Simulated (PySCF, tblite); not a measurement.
# C4H12FOSi+, an ion with solvent molecules: infrared bands, NMR shifts, interaction energy, core binding energies and electronic excitations, part 2 of 4

tblite 0.8.0 and PySCF 2.14.0. Atoms count from 0, parts from 1.

## 5. Interaction energy: PBE0-D3(BJ)/def2-SVPD

What the job is given:

```
{"job": {"kind": "inter", "xc": "PBE0", "basis": "def2-SVPD", "disp": "d3bj", "pairs": false}, "charge": 1, "multiplicity": 1, "parts": [{"atoms": "0-16", "charge": 1, "multiplicity": 1}, {"atoms": "17-18", "charge": 0, "multiplicity": 1}]}
C     -1.708909    -1.268074    -0.225332
Si    -0.503539     0.064412     0.345921
C     -1.096056     1.825158     0.678606
C      1.201275    -0.454841     1.047221
C      1.895546    -0.140441    -0.274217
O      0.735173     0.170771    -1.069224
H     -1.197700    -2.181125    -0.526275
H     -2.403073    -1.529211     0.568050
H     -2.303864    -0.926696    -1.069781
H     -1.697098     1.865751     1.582152
H     -0.269434     2.521721     0.808579
H     -1.719823     2.193836    -0.132802
H      1.578091     0.136279     1.875891
H      1.284517    -1.500465     1.327442
H      2.562598     0.719033    -0.217361
H      2.424377    -0.986266    -0.714190
H      0.890842     0.681670    -1.883898
F      1.361103     1.702387    -3.314810
H      1.585351     2.140638    -4.110914
```

Method: PBE0-D3(BJ)/def2-SVPD interaction energy, counterpoise and uncorrected, gas phase.

Standard output:

```text
part 1, own basis, geometry of the cluster
coarse grid: 13880 points
cycle   1  E = -522.7564411029  dE =  7.055e-01  |g| = 5.456e-01  |ddm| = 5.394e+00
cycle   2  E = -522.7480521523  dE =  8.389e-03  |g| = 5.884e-01  |ddm| = 1.482e+00
cycle   3  E = -522.8245560540  dE = -7.650e-02  |g| = 7.399e-02  |ddm| = 7.032e-01
cycle   4  E = -522.8254441714  dE = -8.881e-04  |g| = 3.092e-02  |ddm| = 1.067e-01
cycle   5  E = -522.8256515761  dE = -2.074e-04  |g| = 3.084e-03  |ddm| = 3.480e-02
cycle   6  E = -522.8256537197  dE = -2.144e-06  |g| = 9.032e-04  |ddm| = 6.778e-03
final grid: 127064 points
cycle   7  E = -522.9008366167  dE = -3.289e-05  |g| = 1.084e-02  |ddm| = 9.655e-02
cycle   8  E = -522.9008203604  dE =  1.626e-05  |g| = 1.426e-02  |ddm| = 2.603e-02
cycle   9  E = -522.9008626114  dE = -4.225e-05  |g| = 1.461e-03  |ddm| = 1.391e-02
cycle  10  E = -522.9008630644  dE = -4.530e-07  |g| = 9.612e-05  |ddm| = 1.502e-03
cycle  11  E = -522.9008630662  dE = -1.785e-09  |g| = 3.531e-05  |ddm| = 2.462e-04
cycle  12  E = -522.9008630665  dE = -3.041e-10  |g| = 1.269e-05  |ddm| = 8.484e-05
converged SCF energy = -522.9008630665

part 2, own basis, geometry of the cluster
coarse grid: 1712 points
cycle   1  E = -100.2346048575  dE = -6.024e-02  |g| = 4.340e-01  |ddm| = 9.657e-01
cycle   2  E = -100.2044676888  dE =  3.014e-02  |g| = 6.312e-01  |ddm| = 5.896e-01
cycle   3  E = -100.2682507558  dE = -6.378e-02  |g| = 2.356e-02  |ddm| = 3.313e-01
cycle   4  E = -100.2683387561  dE = -8.800e-05  |g| = 2.604e-03  |ddm| = 1.555e-02
cycle   5  E = -100.2683397074  dE = -9.513e-07  |g| = 2.391e-04  |ddm| = 1.260e-03
final grid: 16976 points
cycle   6  E = -100.2785279359  dE = -9.893e-06  |g| = 2.106e-03  |ddm| = 9.437e-03
cycle   7  E = -100.2785273468  dE =  5.890e-07  |g| = 2.916e-03  |ddm| = 2.379e-03
cycle   8  E = -100.2785286832  dE = -1.336e-06  |g| = 3.153e-05  |ddm| = 1.506e-03
cycle   9  E = -100.2785286835  dE = -3.222e-10  |g| = 5.202e-06  |ddm| = 4.115e-05
converged SCF energy = -100.2785286835

part 1, own basis, relaxed alone
coarse grid: 13880 points
cycle   1  E = -522.7530081154  dE =  6.505e-01  |g| = 5.547e-01  |ddm| = 5.304e+00
cycle   2  E = -522.7385106040  dE =  1.450e-02  |g| = 6.230e-01  |ddm| = 1.462e+00
cycle   3  E = -522.8223174483  dE = -8.381e-02  |g| = 8.555e-02  |ddm| = 7.058e-01
cycle   4  E = -522.8235966016  dE = -1.279e-03  |g| = 2.951e-02  |ddm| = 1.146e-01
cycle   5  E = -522.8237913333  dE = -1.947e-04  |g| = 2.950e-03  |ddm| = 3.404e-02
cycle   6  E = -522.8237933543  dE = -2.021e-06  |g| = 8.611e-04  |ddm| = 6.579e-03
final grid: 127064 points
cycle   7  E = -522.8991274708  dE = -3.190e-05  |g| = 1.080e-02  |ddm| = 8.943e-02
cycle   8  E = -522.8991110503  dE =  1.642e-05  |g| = 1.425e-02  |ddm| = 2.459e-02
cycle   9  E = -522.8991535438  dE = -4.249e-05  |g| = 1.517e-03  |ddm| = 1.331e-02
cycle  10  E = -522.8991540280  dE = -4.842e-07  |g| = 1.132e-04  |ddm| = 1.502e-03
cycle  11  E = -522.8991540305  dE = -2.437e-09  |g| = 3.691e-05  |ddm| = 2.543e-04
cycle  12  E = -522.8991540308  dE = -3.181e-10  |g| = 1.475e-05  |ddm| = 8.845e-05
converged SCF energy = -522.8991540308

part 2, own basis, relaxed alone
coarse grid: 1712 points
cycle   1  E = -100.2352816683  dE = -5.799e-02  |g| = 4.337e-01  |ddm| = 9.690e-01
cycle   2  E = -100.2056121395  dE =  2.967e-02  |g| = 6.286e-01  |ddm| = 5.879e-01
cycle   3  E = -100.2687884732  dE = -6.318e-02  |g| = 2.348e-02  |ddm| = 3.301e-01
cycle   4  E = -100.2688757737  dE = -8.730e-05  |g| = 2.560e-03  |ddm| = 1.547e-02
cycle   5  E = -100.2688766921  dE = -9.183e-07  |g| = 2.362e-04  |ddm| = 1.243e-03
final grid: 16976 points
cycle   6  E = -100.2786319111  dE = -9.150e-06  |g| = 2.372e-03  |ddm| = 9.380e-03
cycle   7  E = -100.2786311650  dE =  7.461e-07  |g| = 3.266e-03  |ddm| = 2.678e-03
cycle   8  E = -100.2786328379  dE = -1.673e-06  |g| = 4.155e-05  |ddm| = 1.687e-03
cycle   9  E = -100.2786328383  dE = -3.849e-10  |g| = 8.606e-06  |ddm| = 3.888e-05
converged SCF energy = -100.2786328383

cluster
final grid: 144040 points
cycle   1  E = -623.1968923396  dE = -7.737e-03  |g| = 4.655e-02  |ddm| = 1.610e+00
cycle   2  E = -623.1969131677  dE = -2.083e-05  |g| = 4.844e-02  |ddm| = 1.148e-01
cycle   3  E = -623.1972757632  dE = -3.626e-04  |g| = 8.946e-03  |ddm| = 3.864e-02
cycle   4  E = -623.1972879355  dE = -1.217e-05  |g| = 9.342e-04  |ddm| = 7.406e-03
cycle   5  E = -623.1972879536  dE = -1.810e-08  |g| = 9.627e-04  |ddm| = 1.837e-03
cycle   6  E = -623.1972881228  dE = -1.692e-07  |g| = 6.061e-05  |ddm| = 8.310e-04
cycle   7  E = -623.1972881234  dE = -6.783e-10  |g| = 1.901e-05  |ddm| = 1.169e-04
converged SCF energy = -623.1972881234

part 1 in the basis of the cluster
final grid: 144040 points
cycle   1  E = -522.9014256117  dE = -5.621e-04  |g| = 1.463e-03  |ddm| = 1.102e+00
cycle   2  E = -522.9014261792  dE = -5.675e-07  |g| = 7.599e-04  |ddm| = 3.534e-02
cycle   3  E = -522.9014262815  dE = -1.023e-07  |g| = 3.838e-04  |ddm| = 2.332e-03
cycle   4  E = -522.9014263165  dE = -3.499e-08  |g| = 9.411e-05  |ddm| = 5.591e-04
cycle   5  E = -522.9014263182  dE = -1.731e-09  |g| = 2.237e-05  |ddm| = 1.267e-04
cycle   6  E = -522.9014263183  dE = -9.982e-11  |g| = 3.989e-06  |ddm| = 2.646e-05
converged SCF energy = -522.9014263183

part 2 in the basis of the cluster
final grid: 144040 points
cycle   1  E = -100.2796746528  dE = -1.147e-03  |g| = 2.457e-03  |ddm| = 8.562e-01
cycle   2  E = -100.2796765515  dE = -1.899e-06  |g| = 6.184e-04  |ddm| = 3.614e-02
cycle   3  E = -100.2796765266  dE =  2.486e-08  |g| = 7.585e-04  |ddm| = 2.129e-03
cycle   4  E = -100.2796766168  dE = -9.022e-08  |g| = 2.218e-05  |ddm| = 4.508e-04
cycle   5  E = -100.2796766169  dE = -8.235e-11  |g| = 2.530e-06  |ddm| = 2.517e-05
converged SCF energy = -100.2796766169

Interaction energy (kcal/mol)
  counterpoise      -10.626
  uncorrected       -11.700
  dispersion part    -0.470
  deformation        -1.062
  binding           -11.688

Decomposition of the uncorrected value (kcal/mol)
  electrostatic     -10.230
  Pauli               4.103
  orbital            -5.103
  dispersion         -0.470

Charge of each part in the cluster: 0.978 0.022
```

Run time: 67 s. Hardware: 1 thread of Intel Xeon 6975P-C, shared host; peak memory 0.68 GiB.

Contacts at this geometry (a selection, picked against the atoms' radii; other short pairs can be missing):

```csv
atoms,distance (Å),kind (by distance and angle),angle (°)
H16···F17,1.82,hydrogen bond,173
```

The decomposition goes in steps from the parts' own densities: electrostatics between them unchanged, then the rise on making their orbitals orthogonal (called Pauli here; it holds the exchange-correlation between the parts too, so it can be small or negative at long range), then orbital relaxation, then the dispersion term. Charges of the parts share the cluster's density out in proportion to the parts' own densities.

The SCF energies in the log hold no dispersion term; the tabulated energies do.

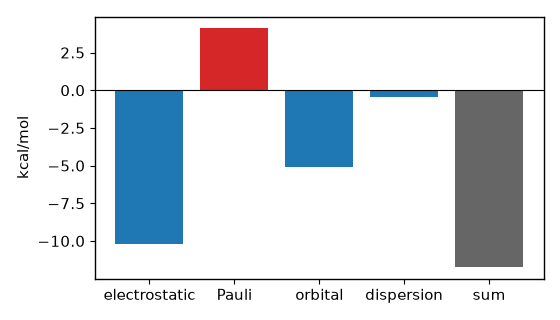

The terms of the uncorrected interaction energy.

The parts:

```csv
part,SMILES,deformation (kcal/mol),HOMO alone (eV),charge in the cluster (e)
1,C[Si+](C)CCO,-1.13,-13.48,0.978
2,F,0.07,-11.89,0.022
```

A deformation below zero shows that the part was relaxed at another level.

## 6. Core-electron binding energies: SCAN, X2C

Same as in step 5 but for these lines:

```diff
@@ -1,2 +1,2 @@
-{"job": {"kind": "inter", "xc": "PBE0", "basis": "def2-SVPD", "disp": "d3bj", "pairs": false}, "charge": 1, "multiplicity": 1, "parts": [{"atoms": "0-16", "charge": 1, "multiplicity": 1}, {"atoms": "17-18", "charge": 0, "multiplicity": 1}]}
+{"job": {"kind": "xps", "holes": 3}, "charge": 1, "multiplicity": 1, "parts": [{"atoms": "0-16", "charge": 1, "multiplicity": 1}, {"atoms": "17-18", "charge": 0, "multiplicity": 1}]}
 C     -1.708909    -1.268074    -0.225332
```

Level: delta-SCF UKS SCAN, pcX-2 on the ionised atom, pcseg-1 elsewhere, spin-free X2C.

Standard output:

```text
ground state, core basis on atom 4 (C), 193 functions
  cycle   1  E = -624.40112757  |g| = 7.95e-01
  cycle   2  E = -624.30844763  |g| = 1.03e+00
  cycle   3  E = -624.53605144  |g| = 1.11e-01
  cycle   4  E = -624.53805347  |g| = 4.51e-02
  cycle   5  E = -624.53847162  |g| = 1.24e-02
  cycle   6  E = -624.53849431  |g| = 4.55e-03
  cycle   7  E = -624.53849944  |g| = 7.37e-04
  cycle   8  E = -624.53849809  |g| = 1.56e-04
  E(ground) = -624.57813568 Eh
hole in C 1s of atom 4
  cycle   1  E = -613.06111748  |g| = 1.50e+00
  cycle   2  E = -610.34898232  |g| = 2.50e+00
  cycle   3  E = -613.26024124  |g| = 8.77e-01
  cycle   4  E = -613.54037140  |g| = 4.45e-01
  cycle   5  E = -613.60874834  |g| = 1.34e-01
  cycle   6  E = -613.61431106  |g| = 4.79e-02
  cycle   7  E = -613.61548851  |g| = 1.11e-02
  cycle   8  E = -613.61555462  |g| = 5.95e-03
  cycle   9  E = -613.61557965  |g| = 2.31e-03
  cycle  10  E = -613.61558666  |g| = 9.39e-04
  cycle  11  E = -613.61558570  |g| = 3.14e-04
  E(ion) = -613.65387177 Eh   <S^2> = 0.7726   hole on atom = 1.000   binding energy = 297.264 eV
ground state, core basis on atom 5 (O), 193 functions
  cycle   1  E = -624.56638063  |g| = 1.00e-01
  cycle   2  E = -624.56563460  |g| = 7.95e-02
  cycle   3  E = -624.56625539  |g| = 5.32e-02
  cycle   4  E = -624.56672620  |g| = 4.35e-03
  cycle   5  E = -624.56673319  |g| = 4.95e-04
  E(ground) = -624.60409929 Eh
hole in O 1s of atom 5
  cycle   1  E = -603.71943192  |g| = 2.23e+00
  cycle   2  E = -603.09207700  |g| = 2.29e+00
  cycle   3  E = -604.45802130  |g| = 4.74e-01
  cycle   4  E = -604.51886170  |g| = 1.99e-01
  cycle   5  E = -604.53811694  |g| = 4.92e-02
  cycle   6  E = -604.53907764  |g| = 9.36e-03
  cycle   7  E = -604.53910462  |g| = 4.67e-03
  cycle   8  E = -604.53911302  |g| = 1.28e-03
  cycle   9  E = -604.53911269  |g| = 3.59e-04
  E(ion) = -604.57610286 Eh   <S^2> = 0.7620   hole on atom = 1.000   binding energy = 544.990 eV
ground state, core basis on atom 17 (F), 193 functions
  cycle   1  E = -624.58042046  |g| = 1.42e-01
  cycle   2  E = -624.57764591  |g| = 1.51e-01
  cycle   3  E = -624.58117090  |g| = 5.38e-02
  cycle   4  E = -624.58170305  |g| = 4.15e-03
  cycle   5  E = -624.58170910  |g| = 9.00e-04
  cycle   6  E = -624.58171011  |g| = 2.10e-04
  E(ground) = -624.62326097 Eh
hole in F 1s of atom 17
  cycle   1  E = -598.07025689  |g| = 2.57e+00
  cycle   2  E = -596.60210610  |g| = 2.35e+00
  cycle   3  E = -598.63822068  |g| = 7.46e-01
  cycle   4  E = -598.87222221  |g| = 2.93e-01
  cycle   5  E = -598.90762881  |g| = 1.06e-01
  cycle   6  E = -598.91286478  |g| = 4.24e-02
  cycle   7  E = -598.91387339  |g| = 7.38e-03
  cycle   8  E = -598.91389608  |g| = 2.26e-03
  cycle   9  E = -598.91389846  |g| = 1.12e-03
  cycle  10  E = -598.91389809  |g| = 3.65e-04
  E(ion) = -598.96222969 Eh   <S^2> = 0.7564   hole on atom = 1.000   binding energy = 698.272 eV

== part 1 alone, relaxed ==
ground state, core basis on atom 4 (C), 174 functions
  cycle   1  E = -523.92681043  |g| = 6.85e-01
  cycle   2  E = -523.85617129  |g| = 8.59e-01
  cycle   3  E = -524.03768970  |g| = 1.21e-01
  cycle   4  E = -524.04021167  |g| = 4.11e-02
  cycle   5  E = -524.04057871  |g| = 5.39e-03
  cycle   6  E = -524.04058350  |g| = 2.32e-03
  cycle   7  E = -524.04058409  |g| = 1.07e-03
  cycle   8  E = -524.04058545  |g| = 1.42e-04
  E(ground) = -524.08295589 Eh
hole in C 1s of atom 4
  cycle   1  E = -512.55444956  |g| = 1.50e+00
  cycle   2  E = -509.81881487  |g| = 2.50e+00
  cycle   3  E = -512.74134474  |g| = 8.87e-01
  cycle   4  E = -513.03155182  |g| = 4.50e-01
  cycle   5  E = -513.10147560  |g| = 1.34e-01
  cycle   6  E = -513.10703747  |g| = 4.83e-02
  cycle   7  E = -513.10823447  |g| = 1.12e-02
  cycle   8  E = -513.10830205  |g| = 6.18e-03
  cycle   9  E = -513.10832796  |g| = 2.30e-03
  cycle  10  E = -513.10833404  |g| = 9.66e-04
  cycle  11  E = -513.10833500  |g| = 3.42e-04
  E(ion) = -513.14940386 Eh   <S^2> = 0.7729   hole on atom = 1.000   binding energy = 297.517 eV
ground state, core basis on atom 5 (O), 174 functions
  cycle   1  E = -524.06727071  |g| = 9.94e-02
  cycle   2  E = -524.06656973  |g| = 7.65e-02
  cycle   3  E = -524.06708539  |g| = 5.45e-02
  cycle   4  E = -524.06758327  |g| = 3.96e-03
  cycle   5  E = -524.06758562  |g| = 3.92e-04
  E(ground) = -524.10827883 Eh
hole in O 1s of atom 5
  cycle   1  E = -503.21154837  |g| = 2.23e+00
  cycle   2  E = -502.61708615  |g| = 2.27e+00
  cycle   3  E = -503.95429894  |g| = 4.59e-01
  cycle   4  E = -504.01090538  |g| = 1.86e-01
  cycle   5  E = -504.02868021  |g| = 4.52e-02
  cycle   6  E = -504.02961401  |g| = 6.92e-03
  cycle   7  E = -504.02963593  |g| = 2.43e-03
  cycle   8  E = -504.02963915  |g| = 1.19e-03
  cycle   9  E = -504.02963939  |g| = 4.49e-04
  E(ion) = -504.07017559 Eh   <S^2> = 0.7623   hole on atom = 1.000   binding energy = 545.265 eV

== part 2 alone, relaxed ==
ground state, core basis on atom 0 (F), 50 functions
  cycle   1  E = -100.49824099  |g| = 5.90e-01
  cycle   2  E = -100.41756718  |g| = 9.97e-01
  cycle   3  E = -100.54818070  |g| = 2.44e-02
  cycle   4  E = -100.54823870  |g| = 5.20e-03
  cycle   5  E = -100.54824105  |g| = 7.93e-04
  cycle   6  E = -100.54824152  |g| = 2.48e-05
  E(ground) = -100.54370952 Eh
hole in F 1s of atom 0
  cycle   1  E = -74.20331193  |g| = 2.56e+00
  cycle   2  E = -74.30815000  |g| = 1.99e+00
  cycle   3  E = -75.02757062  |g| = 2.13e-01
  cycle   4  E = -75.03444611  |g| = 1.33e-02
  cycle   5  E = -75.03446980  |g| = 5.32e-03
  cycle   6  E = -75.03447675  |g| = 7.63e-04
  cycle   7  E = -75.03447688  |g| = 1.57e-04
  E(ion) = -75.03689941 Eh   <S^2> = 0.7565   hole on atom = 1.000   binding energy = 694.076 eV
```

Wall time 68 s (1 thread of Intel Xeon 6975P-C, shared host); peak memory 0.54 GiB.

The holes in one table. −ε is the ground-state orbital energy:

```csv
hole,stands for,environment,ΔSCF (eV),−ε (eV),⟨S²⟩
C1s on C4,C4,"carbon bonded to C, O, 2 H",297.26,280.0,0.773
O1s on O5,O5,"oxygen bonded to C, Si, H",544.99,523.3,0.762
F1s on F17,F17,fluorine bonded to H,698.27,671.0,0.756
```

What binding changes (parts relaxed alone, same level, their own basis):

```csv
hole,alone (eV),in the cluster,change (eV)
C1s on C4,297.52,297.26,-0.25
O1s on O5,545.26,544.99,-0.28
F1s on F17,694.08,698.27,+4.20
```

## 7. Ultraviolet spectrum: CAM-B3LYP/def2-SVP

Same as in step 6 but for these lines:

```diff
@@ -1,2 +1,2 @@
-{"job": {"kind": "xps", "holes": 3}, "charge": 1, "multiplicity": 1, "parts": [{"atoms": "0-16", "charge": 1, "multiplicity": 1}, {"atoms": "17-18", "charge": 0, "multiplicity": 1}]}
+{"job": {"kind": "uv", "xc": "CAM-B3LYP", "basis": "def2-SVP", "nstates": 6, "ntriplets": 2, "ip": false}, "charge": 1, "multiplicity": 1, "parts": [{"atoms": "0-16", "charge": 1, "multiplicity": 1}, {"atoms": "17-18", "charge": 0, "multiplicity": 1}]}
 C     -1.708909    -1.268074    -0.225332
```

With the program's defaults for keys left out, this is: TDDFT CAM-B3LYP/def2-SVP, vertical, gas phase, core orbitals frozen in the response.

Standard output:

```text
coarse grid: 15584 points
cycle   1  E = -623.3172152949  dE =  8.052e-01  |g| = 6.837e-01  |ddm| = 4.027e+00
cycle   2  E = -623.3335531410  dE = -1.634e-02  |g| = 6.703e-01  |ddm| = 9.673e-01
cycle   3  E = -623.4099552791  dE = -7.640e-02  |g| = 6.658e-02  |ddm| = 4.532e-01
cycle   4  E = -623.4106481245  dE = -6.928e-04  |g| = 3.256e-02  |ddm| = 8.156e-02
cycle   5  E = -623.4108671432  dE = -2.190e-04  |g| = 6.537e-03  |ddm| = 2.916e-02
cycle   6  E = -623.4108743516  dE = -7.208e-06  |g| = 2.105e-03  |ddm| = 6.003e-03
final grid: 144040 points
cycle   7  E = -623.5081532829  dE = -4.487e-05  |g| = 4.818e-03  |ddm| = 1.996e-02
cycle   8  E = -623.5081535720  dE = -2.891e-07  |g| = 4.940e-03  |ddm| = 6.895e-03
cycle   9  E = -623.5081581451  dE = -4.573e-06  |g| = 5.158e-04  |ddm| = 3.336e-03
cycle  10  E = -623.5081581902  dE = -4.513e-08  |g| = 2.031e-04  |ddm| = 5.380e-04
cycle  11  E = -623.5081581985  dE = -8.316e-09  |g| = 3.568e-05  |ddm| = 1.860e-04
cycle  12  E = -623.5081581988  dE = -2.537e-10  |g| = 1.102e-05  |ddm| = 3.766e-05
converged SCF energy = -623.5081581988

Static polarisability (au): isotropic 66.095, principal 60.787 66.867 70.632

Singlet excitations
state   eV       nm        f      main configurations
  1   7.2178    171.8   0.06583   H->L 0.98
  2   7.3284    169.2   0.00933   H-1->L 0.95
  3   8.6808    142.8   0.00936   H-2->L 0.91
  4   9.4806    130.8   0.03803   H->L+1 0.66, H->L+2 0.15
  5   9.5353    130.0   0.08478   H-1->L+1 0.47, H-3->L 0.18, H-1->L+2 0.10
  6   9.5730    129.5   0.02281   H-3->L 0.66, H-1->L+1 0.16

Triplet excitations (Tamm-Dancoff, eV): 6.6139 6.9087

== part 1 alone, relaxed ==
coarse grid: 13880 points
cycle   1  E = -523.0033578375  dE =  8.141e-01  |g| = 5.239e-01  |ddm| = 3.900e+00
cycle   2  E = -523.0190864782  dE = -1.573e-02  |g| = 4.952e-01  |ddm| = 8.529e-01
cycle   3  E = -523.0661484083  dE = -4.706e-02  |g| = 7.712e-02  |ddm| = 3.937e-01
cycle   4  E = -523.0671647312  dE = -1.016e-03  |g| = 2.788e-02  |ddm| = 8.463e-02
cycle   5  E = -523.0673451802  dE = -1.804e-04  |g| = 3.508e-03  |ddm| = 2.709e-02
cycle   6  E = -523.0673484967  dE = -3.316e-06  |g| = 9.582e-04  |ddm| = 4.833e-03
final grid: 127064 points
cycle   7  E = -523.1549388827  dE = -3.425e-05  |g| = 4.169e-03  |ddm| = 1.982e-02
cycle   8  E = -523.1549400439  dE = -1.161e-06  |g| = 3.765e-03  |ddm| = 6.974e-03
cycle   9  E = -523.1549433747  dE = -3.331e-06  |g| = 4.149e-04  |ddm| = 3.063e-03
cycle  10  E = -523.1549434015  dE = -2.673e-08  |g| = 1.951e-04  |ddm| = 4.316e-04
cycle  11  E = -523.1549434086  dE = -7.150e-09  |g| = 2.070e-05  |ddm| = 1.688e-04
cycle  12  E = -523.1549434087  dE = -1.285e-10  |g| = 5.585e-06  |ddm| = 3.466e-05
converged SCF energy = -523.1549434087

Static polarisability (au): isotropic 63.066, principal 55.096 64.851 69.250

Singlet excitations
state   eV       nm        f      main configurations
  1   6.8853    180.1   0.04627   H->L 0.98
  2   6.9800    177.6   0.00675   H-1->L 0.94
  3   8.1723    151.7   0.00927   H-2->L 0.89
  4   9.1337    135.7   0.01677   H-3->L 0.66, H-1->L+1 0.15
  5   9.2755    133.7   0.01771   H-1->L+1 0.41, H-3->L 0.23, H-4->L 0.10
  6   9.3913    132.0   0.03828   H->L+1 0.84

Triplet excitations (Tamm-Dancoff, eV): 6.3337 6.5706

== part 2 alone, relaxed ==
coarse grid: 1712 points
cycle   1  E = -100.2721075716  dE = -7.667e-02  |g| = 5.294e-01  |ddm| = 9.890e-01
cycle   2  E = -100.2723885386  dE = -2.810e-04  |g| = 5.623e-01  |ddm| = 5.984e-01
cycle   3  E = -100.3187136883  dE = -4.633e-02  |g| = 1.937e-02  |ddm| = 2.905e-01
cycle   4  E = -100.3187632805  dE = -4.959e-05  |g| = 2.959e-03  |ddm| = 7.417e-03
cycle   5  E = -100.3187649634  dE = -1.683e-06  |g| = 2.748e-04  |ddm| = 2.011e-03
final grid: 16976 points
cycle   6  E = -100.3272541389  dE = -9.857e-06  |g| = 1.433e-03  |ddm| = 5.860e-03
cycle   7  E = -100.3272542399  dE = -1.011e-07  |g| = 1.279e-03  |ddm| = 1.338e-03
cycle   8  E = -100.3272544833  dE = -2.434e-07  |g| = 1.374e-04  |ddm| = 7.199e-04
cycle   9  E = -100.3272544868  dE = -3.456e-09  |g| = 1.448e-05  |ddm| = 9.117e-05
cycle  10  E = -100.3272544868  dE = -5.302e-11  |g| = 2.470e-06  |ddm| = 1.548e-05
converged SCF energy = -100.3272544868

Static polarisability (au): isotropic 2.595, principal 1.690 1.690 4.406

Singlet excitations
state   eV       nm        f      main configurations
  1   9.7564    127.1   0.01357   H->L 0.68, H-1->L 0.32
  2   9.7564    127.1   0.01357   H-1->L 0.68, H->L 0.32
  3  14.4447     85.8   0.22514   H-2->L 0.99
  4  23.6519     52.4   0.03536   H-1->L+1 0.63, H->L+1 0.36
  5  23.6519     52.4   0.03536   H->L+1 0.63, H-1->L+1 0.36
  6  29.4534     42.1   0.21038   H-2->L+1 0.94

Triplet excitations (Tamm-Dancoff, eV): 9.0928 9.0928
```

Wall time 45 s (1 thread of Intel Xeon 6975P-C, shared host); peak memory 0.92 GiB.

The orbitals next to the gap, with their largest atomic shares:

```csv
orbital,eV,atoms
HOMO−3,-16.55,"C3 26 %, O5 17 %, H13 13 %"
HOMO−2,-15.69,"O5 17 %, C4 15 %, C0 11 %"
HOMO−1,-14.57,"C2 22 %, C0 21 %, Si1 18 %"
HOMO,-14.43,"C3 38 %, Si1 24 %, C0 10 %"
LUMO,-3.47,"Si1 63 %, C4 7 %, O5 6 %"
LUMO+1,-2.01,"H18 27 %, H16 14 %, Si1 9 %"
LUMO+2,-1.30,"H18 36 %, Si1 15 %, C2 6 %"
```

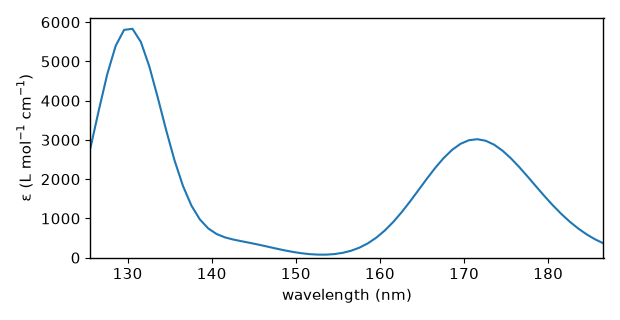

Absorption spectrum: each of the 6 states is a Gaussian band of 0.4 eV half-width at 1/e. Beyond the last state computed it falls off for lack of states.

Ground-state properties from the same run:

```csv
property,computed
polarisability (Å³),9.79
HOMO–LUMO gap (eV),10.96
−ε(HOMO) (eV),14.43
```

What binding changes (parts relaxed alone, same level, their own basis):

```csv
part,S1 alone (eV),f,α alone (Å³)
1,6.89,0.046,9.35
2,9.76,0.014,0.38
```

[end of part 2 of 4]
